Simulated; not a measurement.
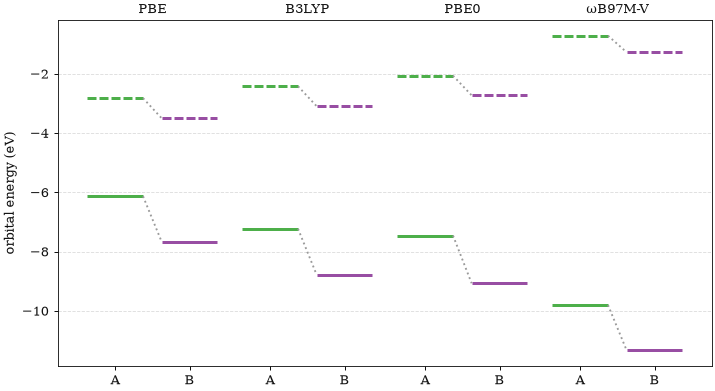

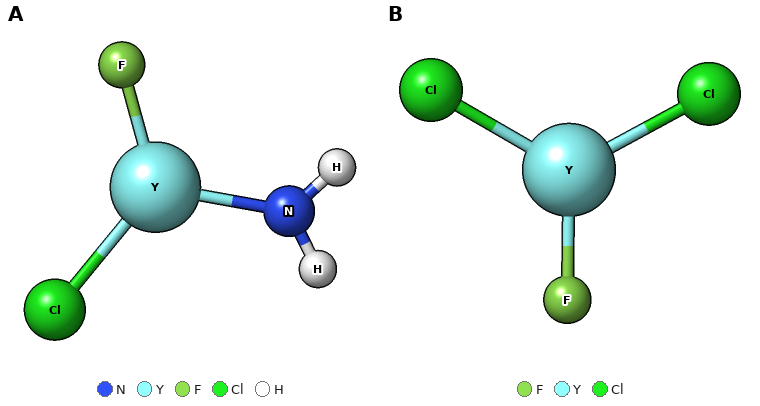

One change: A, YNH₂ClF (SMILES [NH2][Y]([F])[Cl]), becomes B, YCl₂F (SMILES [F][Y]([Cl])[Cl]). NH₂ on Y is replaced by Cl. HOMO (solid) and LUMO (dashed) computed in def2-TZVPP at PBE0-D4/def2-TZVP geometries, both minima by their frequencies, gas phase.

What does the change do to HOMO and LUMO?

PBE: the HOMO falls by 1.53 eV, the LUMO falls by 0.68 eV, and the separation goes from 3.31 to 4.17 eV. B3LYP: the HOMO falls by 1.55 eV, the LUMO falls by 0.67 eV, and the separation goes from 4.81 to 5.69 eV. PBE0: the HOMO falls by 1.61 eV, the LUMO falls by 0.66 eV, and the separation goes from 5.39 to 6.34 eV. ωB97M-V: the HOMO falls by 1.53 eV, the LUMO falls by 0.56 eV, and the separation goes from 9.09 to 10.06 eV.

Do the functionals agree on the effect?

They agree on the direction for both levels; the HOMO shift lies between −1.61 and −1.53 eV and the LUMO shift between −0.68 and −0.56 eV, while the separations themselves differ by up to 5.9 eV between functionals.

Known limits of this run: core potentials past krypton.
